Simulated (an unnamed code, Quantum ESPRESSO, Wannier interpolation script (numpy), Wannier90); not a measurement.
# free-standing square Re monolayer, spacing 2.74 A: Hall conductivities by two programs, part 2 of 2

Aim: run one cell of free-standing square Re monolayer, spacing 2.74 A through two programs and see how far the Hall conductivities agree.

unnamed code, and Quantum ESPRESSO with Wannier90; PBE, plane waves, spinors with spin–orbit coupling; Wannier interpolation.

So far, Hall conductivity along the spin axis (e²/h): step 4 (interpolation on dense meshes) -1.03.

## Step 7: Overlaps, projections and spin matrices

Level of this step: PBE plane-wave DFT on spinors with spin-orbit coupling, PseudoDojo norm-conserving fully relativistic potentials; Wannier functions (Quantum ESPRESSO).

Overlaps between neighbouring points give spreads and the position operator; the spin matrices serve the spin current.

pw2wan.in

```
&inputpp
  outdir = './tmp', prefix = 'w', seedname = 'w'
  write_mmn = .true., write_amn = .true., write_spn = .true., spn_formatted = .true.
/
```

The run is started by

```
> OMP_NUM_THREADS=1 mpirun -n 2 pw2wannier90.x -in pw2wan.in > pw2wannier90.out
```

Output:

```text
[excerpt: banner, timings and solver notes left out]
[banner, memory and clock lines left out]
     Reading nscf_save data
     ./tmp/w.save/
     IMPORTANT: XC functional enforced from input :
     Exchange-correlation= PBE
                           (   1   4   3   4   0   0   0)
     Any further DFT definition will be discarded
     Please, verify this is what you really want
     Reading collected, re-writing distributed wavefunctions
      Spin CASE ( non-collinear )
  Wannier mode is: standalone
  -----------------
  *** Reading nnkp
  -----------------
[...]
0.000000    0.000000    2.554745  1  1  1    1.000000
[... cut ...]
  *** Compute  A projections
  Number of local k points =       25
  AMN calculated
  ---------------
  *** Compute  M
  ---------------
  Number of local k points =       25
  MMN calculated
  ------------------
  *** Compute  Spin
  ------------------
  Number of local k points =       25
  SPIN calculated
  *** Orbital terms are not computed
  *** SHC terms are not computed
  ----------------
  *** Write bands
  ----------------
  *** Plot info is not printed
  *** Parity info is not printed
  ------------
  *** Stop pp
  ------------
     Internal routines:
     Internal routines:
```

Hardware: 2 MPI ranks of Arm Neoverse N1, shared host.

## Step 8: Wannier90

Wannier90 first disentangles the subspace, then fixes the gauge.

w.win

```
num_wann = 18
num_bands = 81
exclude_bands = 1-8
dis_win_max = 26.86
dis_froz_max = 1.91
dis_num_iter = 200
dis_conv_tol = 1e-7
dis_mix_ratio = 0.8
num_iter = 200
conv_tol = 1e-6
conv_window = 4
num_print_cycles = 50
guiding_centres = true
spinors = true
spn_formatted = true
write_u_matrices = true
begin projections
f=0.000000,0.000000,0.500000:s;p;d
end projections
begin unit_cell_cart
ang
 2.74000000 0.00000000 0.00000000
 0.00000000 2.74000000 0.00000000
 0.00000000 0.00000000 14.00000000
end unit_cell_cart
begin atoms_frac
Re 0.00000000 0.00000000 0.50000000
end atoms_frac
mp_grid = 5 5 1
begin kpoints
 0.0000000000 0.0000000000 0.0000000000
 0.0000000000 0.2000000000 0.0000000000
 0.0000000000 0.4000000000 0.0000000000
 ... (the rest of the uniform mesh)
end kpoints
```

The run is started by

```
> OMP_NUM_THREADS=1 mpirun -n 2 wannier90.x w > wannier90.out
```

Output:

```text
[excerpt: banners, tables of k-points and intermediate centres left out]
                                    SYSTEM
                                    ------
                              Lattice Vectors (Ang)
                    a_1     2.740000   0.000000   0.000000
                    a_2     0.000000   2.740000   0.000000
                    a_3     0.000000   0.000000  14.000000
                   Unit Cell Volume:     105.10640  (Ang^3)
                        Reciprocal-Space Vectors (Ang^-1)
                    b_1     2.293133   0.000000   0.000000
[...]
 All done: wannier90 exiting
```

Wannier90's subspace iteration was stopped at its cap, which is common practice; the check of the interpolation is the first test of the model.

This step gave:

```
gauge-invariant spread : 19.80 Å²
diagonal spread        : 0.01136 Å²
off-diagonal spread    : 4.456 Å²
total spread           : 24.27 Å²
```

Interpolated by postw90 (geninterp) along a path through the zone, the model misses the run's bands near the Fermi energy by 26 meV r.m.s. (110 meV at most).

## Step 9: Berry-phase sums

The same sums are made on Wannier90's model.

A script takes Wannier90's subspace and gauge as they are, with no iterations of its own, and reads the exact spin matrices. Pairs of states closer than 0.02 eV are damped in the spin and orbital sums (the key broadening serves the optics alone). Meshes are rounded to multiples of the Wannier mesh, and the results are averaged over the point group, which imposes its zeros and equalities. The cell holds 14.0 Å along the normal, vacuum included. Logs give S/cm of that cell; tables and results give the sheet's conductance, and components with a current or field along the normal have no meaning. The axis is that of the majority spin, which the programs print as a positive magnetization.

berry.in

```
seed = w
model = wannier90
reduce_mesh = true
fermi_energy = -1.08847
temperature = 300
threads = 2
electrons = 7
moments = 0.000 0.000 0.638
meshes = 60 60 1  125 125 1  190 190 1
outer_window = -7.24 26.86
frozen_window = -7.24 1.91
broadening = 0.05
plane = -0.5 -0.5 -0.0  1 0 0  0 1 0
plane_points = 61
node_window = 0.2
node_mesh = 14
```

The run is started by

```
> python berry.py berry.in
```

Output:

```text
Wannier interpolation of Berry-phase quantities

 bands 81, functions 18, k-points 25 (5 5 1), neighbours 6
 states in the outer window: 65 to 80; frozen: 10 to 13
 subspace: Omega_I = 19.8008 A^2 [...]; least singular value of the projections 9.58e-02; [...]; share on the trial orbitals 0.9818
 total spread 24.2685 A^2
   n      centre (A)                     spread (A^2)
   1   -0.3572   -0.3666    7.5181     1.4336
   2    0.3757    0.3742    6.4889     1.3942
   3   -0.3571   -0.3661    6.4784     1.4344
   4    0.3750    0.3738    7.5164     1.3948
   5    0.4428   -0.2518    7.7117     1.5044
   6   -0.4556    0.2813    6.3222     1.4278
[...]
sums are averaged over 16 operations of the point group (8 with time reversal)
 Fermi level of the model for 7 electrons at 300 K: -1.0275 eV (+61 meV from the typed one)
 model ready after 1 s

 anomalous Hall conductivity at the Fermi level (S/cm)
   mesh            T = 0: yz          zx          xy    |  T: yz          zx          xy       seconds   points summed
   60   60    1          0.0         0.0      -313.2  |         0.0         0.0      -298.1       1.9      3600
  125  125    1          0.0         0.0      -317.6  |         0.0         0.0      -299.2       1.2      2275
  190  190    1          0.0         0.0      -310.9  |         0.0         0.0      -298.9       2.7      5250
 mesh 60 60 1: spin Hall z:xy x:yz y:zx     133.8       0.4      32.2; orbital    1267.6    -241.7     368.0; Nernst   0.000   0.000   1.249
 mesh 125 125 1: spin Hall z:xy x:yz y:zx     133.8       0.2      32.3; orbital    1271.6    -241.8     371.2; Nernst   0.000   0.000   1.253
 mesh 190 190 1: spin Hall z:xy x:yz y:zx     133.6       0.3      32.3; orbital    1271.3    -241.6     370.9; Nernst   0.000   0.000   1.246
 largest part removed by the averaging on the shifted mesh 60 60 1 (noise of model and mesh): ahc 0, shc 3, ohc 20

 at the Fermi level, T = 300 K: states below 7.000, density of states 1.563 /eV a cell
 anomalous Nernst conductivity yz zx xy (A/(m K)):     0.000     0.000     1.246
 plasma energies xx yy zz (eV):    4.270    4.270    0.000
 spin moment of the model (muB):    0.000    0.000    0.827
 orbital moment about the atoms (muB):   0.0000   0.0000  -0.0133
 spin Hall conductivity ((hbar/e) S/cm); rows current, columns field
   x         0.0        0.0        0.0
             0.0        0.0        0.3
             0.0      -32.3        0.0
   y         0.0        0.0       -0.3
             0.0        0.0        0.0
            32.3        0.0        0.0
   z         0.0      133.6        0.0
          -133.6        0.0        0.0
             0.0        0.0        0.0
 orbital (atom-centred) Hall conductivity ((hbar/e) S/cm); rows current, columns field
   x         0.0        0.0        0.0
             0.0        0.0     -241.6
             0.0     -370.9        0.0
   y         0.0        0.0      241.6
             0.0        0.0        0.0
           370.9        0.0        0.0
   z         0.0     1271.3        0.0
         -1271.3        0.0        0.0
             0.0        0.0        0.0
[...]
curvature map on 61 x 61 points: largest |Omega| x y z (A^2)        6.2        6.1      115.0

 touching points of neighbouring bands within 0.2 eV: 2 found (0 s; the search isn't exhaustive)
    k (fractional)              lower band  E-EF (eV)  Chern number
   0.3012   0.2959   0.0000        8       0.076 line or unresolved
  -0.2859  -0.3228   0.0000        8       0.089 line or unresolved

 done after 9 s
```

Wall time 9.6 s (2 threads); peak memory 0.13 GiB.

Counting electrons on the dense mesh moves the Fermi energy by +61 meV from the typed one; the mesh and smearing of the self-consistent run and the miss of the model all enter. All sums of the script use the moved value.

The model follows the run's bands within 1.5 eV of the Fermi energy to 26 meV r.m.s. and 110 meV at worst, inside the 50 and 400 meV that were set as limits.

On the meshes from coarse to fine the Hall conductance at 300 K reads -1.077, -1.081 and -1.080 e²/h. The last step changes it by under 1 %, so at the Fermi energy the sum has settled for this model.

On the meshes from coarse to fine the spin Hall component z:xy at 300 K reads 0.484, 0.484 and 0.483 (hbar/e) e²/h. The last step changes it by under 1 %, so at the Fermi energy the sum has settled for this model.

## Step 10: Side by side

Potentials: norm-conserving in the unnamed code, norm-conserving in Quantum ESPRESSO (the same PseudoDojo files). Cutoffs 780 and 829.9 eV, self-consistent meshes 8×8×1 and 8×8×1, smearing 0.05 and 0.136 eV.

```
                                              quantity  unnamed  Quantum ESPRESSO
                          Hall conductivity, xy (e²/h)   -1.033             -1.08
                        Nernst conductivity, xy (nA/K)     1.74             1.744
                spin Hall conductivity ((hbar/e) e²/h)    0.476             0.483
miss along the path near the Fermi energy, r.m.s. (eV)  0.02720            0.0263
```

The runs together. Table of anomalous Hall conductivity by shift of the Fermi energy, zero at the neutral filling:

```
shift of the Fermi energy (eV)  unnamed (e²/h)  Quantum ESPRESSO (e²/h)
                          -1.4           1.56                     1.58
                          -1.2          0.376                    0.308
                          -1.0         -0.106                   -0.107
                          -0.8         -0.402                     -0.4
                          -0.6          -1.81                    -1.76
                          -0.4         -0.117                   -0.123
                          -0.2           0.22                    0.182
                           0.0          -1.03                    -1.08
                           0.2          -1.35                    -1.36
                           0.4          -1.37                    -1.41
                           0.6          -1.11                    -1.01
                           0.8          0.102                    0.012
                           1.0          0.438                    0.476
                           1.2          0.625                    0.521
                           1.4         -0.624                   -0.610
```

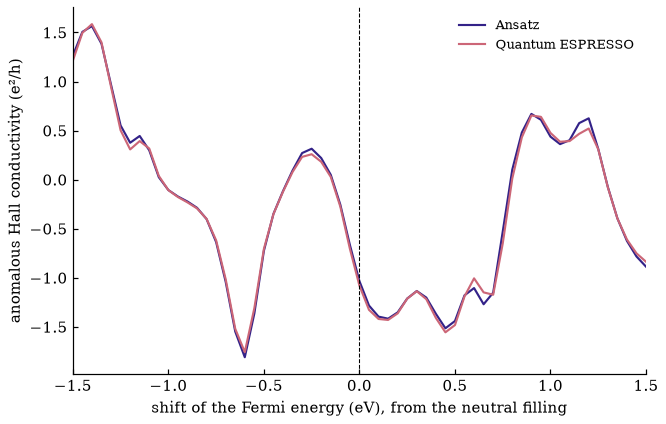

Anomalous Hall conductivity, plotted against shift of the Fermi energy.

## Step 11: By hand

The log gives -298.9 S/cm for a cell 14.00 Å high. A sheet's conductance is that value times the height: -298.9 S/cm × 14.00×10⁻⁸ cm = -4.184×10⁻⁵ S. One quantum is e²/h = 3.874×10⁻⁵ S, so the sheet carries -1.080 e²/h, whatever the vacuum.

## Step 12: Results

| Item | Value |
| --- | --- |
| Hall conductivity, xy, the unnamed code | -1.033 e²/h |
| Hall conductivity, xy, Quantum ESPRESSO | -1.08 e²/h |
| spin Hall conductivity, the unnamed code | 0.476 (hbar/e) e²/h |
| spin Hall conductivity, Quantum ESPRESSO | 0.483 (hbar/e) e²/h |

The Hall conductivities, -1.03 and -1.08, differ by 4.4 % of the larger. The spin Hall conductivities, 0.476 and 0.483, differ by 1.4 % of the larger. A shift of the Fermi energy by ±0.1 eV moves the largest component of the unnamed-code model between -1.40 and -0.255 e²/h, so doping, disorder or another functional can change it much. Leaving out the off-diagonal position elements (the tight-binding limit) moves the Hall vector by 0.52 %. Over the scan the two curves (xy) lie furthest apart at a shift of 0.65 eV (-1.27 against -1.15), which is 6.7 % of the larger curve's peak. Both models are summed by one script on like meshes, so this tests the states and the Wannier functions, not the sum. The spin operators differ too: projected for the unnamed code, exact for Quantum ESPRESSO. The self-consistent runs give net moments of 0.90 and 0.93 μB a cell. In the results only the spin Hall component with the spin along the moments is given; where spin–orbit splittings are small, it also hangs on the damping of close pairs (0.02 eV here). Only the intrinsic part is computed; wherever there are carriers, scattering adds side-jump and skew parts of either sign. The typed magnetic state was kept; it was not shown to be the lowest, and a real sample may order otherwise. The atoms were not relaxed.

[Logs and program files are shortened in this print: banners, set-up blocks, solver, clock and traceback lines can be left out without a mark of their own.]

[Logs are printed without paths, hosts, clocks, repeated set-up lines and the standing remarks that a program may print on its own settings, such as how far it seeks lower states.]

[Hosts, paths, dates, database ids (printed as entryN), source tags and the programs' standing remarks are cut or masked in the printed files.]

[Where a cell is said to come from a database of computed structures, the database is the Materials Project.]

[Lattice constants of own cells that a recipe calls measured were typed without a cited source.]

[This study's Quantum ESPRESSO runs used version 7.5.]
